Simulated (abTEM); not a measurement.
# How KMgF₃ diffracts electrons along [110]

KMgF₃ in the cubic space group Pm3̄m; a = 4.022 Å. A parallel beam of 200 keV electrons enters along [110]; the intensities behind ever thicker crystals come from a multislice simulation (abTEM), averaged over 3 snapshots of vibrating atoms. Each diffracted beam stands for itself alone; its equivalents by symmetry are as strong.

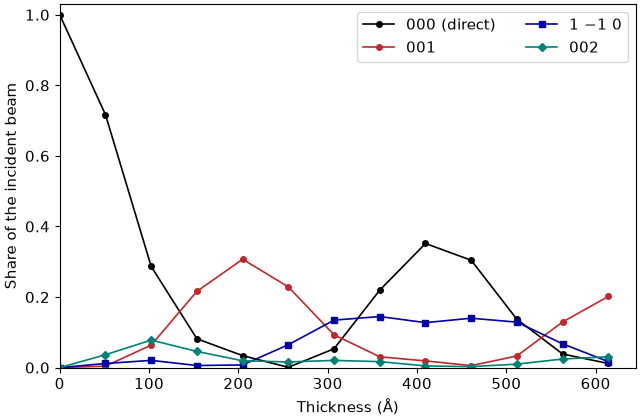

The direct beam falls to 0 % near 256 Å and is back at 35 % near 410 Å. Electrons scatter so strongly that those in the diffracted beams are scattered back again; in thick crystals intensity swings to and fro between the beams. The strongest diffracted beam, 001, reaches 30.7 % at 205 Å. The potential includes the change by bonding. With free atoms instead, the largest difference among the thicknesses shown is on 000 at 461 Å: 20.4 instead of 30.4 %. The points lie 51 Å apart, so quicker swings would not show.

Measured cost: 2.1 min on 1 thread of Arm Neoverse N1, shared host (abTEM, diffraction pattern, KMgF3).
